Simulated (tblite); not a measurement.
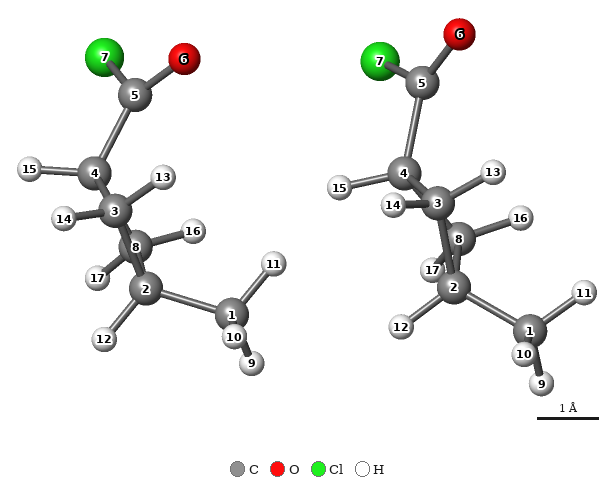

Two geometries of C6H9ClO, drawn at one scale. One is the start of a relaxation, the other its converged end. A ball-and-stick model, seen from a free direction.

All numbers below come from GFN2-xTB geometry optimisation, gas phase (tblite 0.8.0). 

**Which geometry has the lower energy?**

The left one is the relaxed one. Over 63 geometry steps the energy falls by 33.1 kJ/mol. O6 moves most after the best rigid fit: 0.66 Å. By element the largest moves are O 0.66 Å, Cl 0.53 Å, H 0.50 Å, C 0.40 Å. Near-neighbour distances that change, for instance: C4–C5 1.565 → 1.484 Å, C5–O6 1.220 → 1.184 Å, C5–Cl7 1.753 → 1.780 Å, C2–C3 1.564 → 1.540 Å. Among the angles between lasting bonds that change: O6–C5–Cl7 125.1° → 119.6°, C3–C4–H15 110.7° → 114.8°, C5–C4–C8 116.8° → 112.7°. The run took 0.37 s on 1 thread of Arm Neoverse V2 (shared host).
